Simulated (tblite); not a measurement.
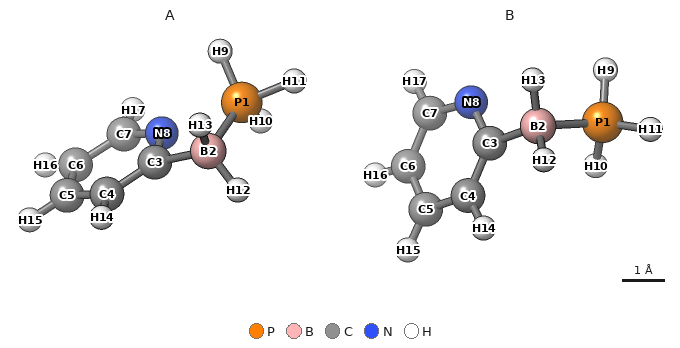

Two geometries of C₅H₉BNP, drawn at one scale. One is the start of a relaxation, the other its converged end. A ball-and-stick model, seen at a tilt.

Level of theory: tblite 0.8.0, GFN2-xTB geometry optimisation, gas phase. 

Which of the two is the end point?

Structure A is the relaxed one. The largest move after the best rigid fit is that of H17, 1.62 Å. By element the largest moves are H 1.62 Å, N 1.06 Å, C 0.99 Å, P 0.71 Å, B 0.66 Å. Near-neighbour distances that change, for instance: P1–N8 3.276 → 2.179 Å, P1–H10 1.415 → 1.376 Å, P1–B2 1.910 → 1.946 Å, C3–C4 1.362 → 1.393 Å. Bond angles that change, for instance: B2–P1–H10 104.9° → 123.4°, H10–P1–H11 112.3° → 94.4°, H9–P1–H11 108.2° → 94.5°. Groups turn about B2–C3 by about 80°, P1–B2 by about 25°. Over 120 geometry steps the energy falls by 31.9 kcal/mol.

The GFN2-xTB geometry optimisation behind this (17 atoms in its input) took 0.73 s of wall time on one thread of Arm Neoverse V2, with a peak memory of 0.18 GiB. The host was shared with other jobs, which can slow a run.
